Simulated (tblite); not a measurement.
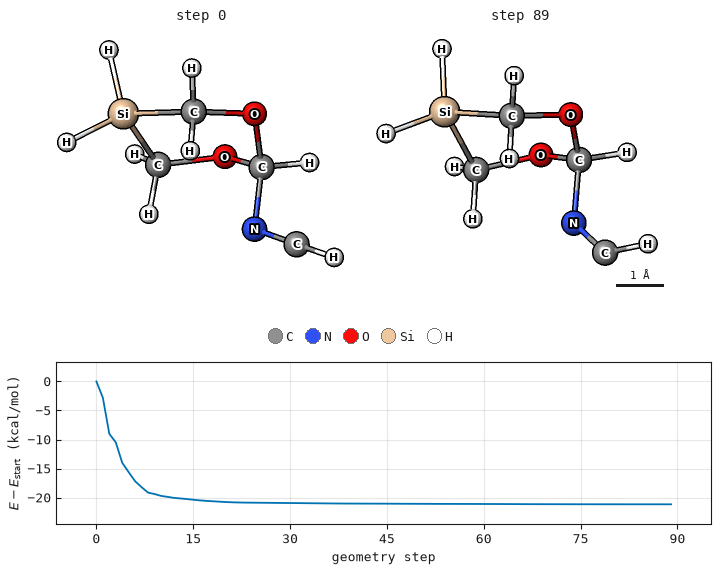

First and last geometry of a relaxation of C4H8NO2Si (multiplicity 2), with the history of the run. The picture is a ball-and-stick view, seen from a free direction.

Theory: GFN2-xTB geometry optimisation, gas phase (tblite). 

Question: Read the history and describe the run.

Answer: It converged. The largest move after the best rigid fit is that of an H atom, 0.33 Å. By element the largest moves are H 0.33 Å, C 0.28 Å, N 0.16 Å, O 0.08 Å, Si 0.07 Å. Some distances before and after: C–O 1.456 → 1.376 Å, H–Si 1.498 → 1.462 Å, C–Si 1.882 → 1.908 Å, C–N 1.188 → 1.212 Å. Bond angles that change, for instance: N–C–H 179.4° → 134.8°, C–N–C 114.6° → 133.7°, O–C–Si 115.4° → 107.4°. Over 89 geometry steps the energy falls by 21.2 kcal/mol.

The GFN2-xTB geometry optimisation behind this (16 atoms in its input) needed 0.43 s on one thread of AMD EPYC 9R45, with a peak memory of 0.18 GiB. The host was shared with other jobs.
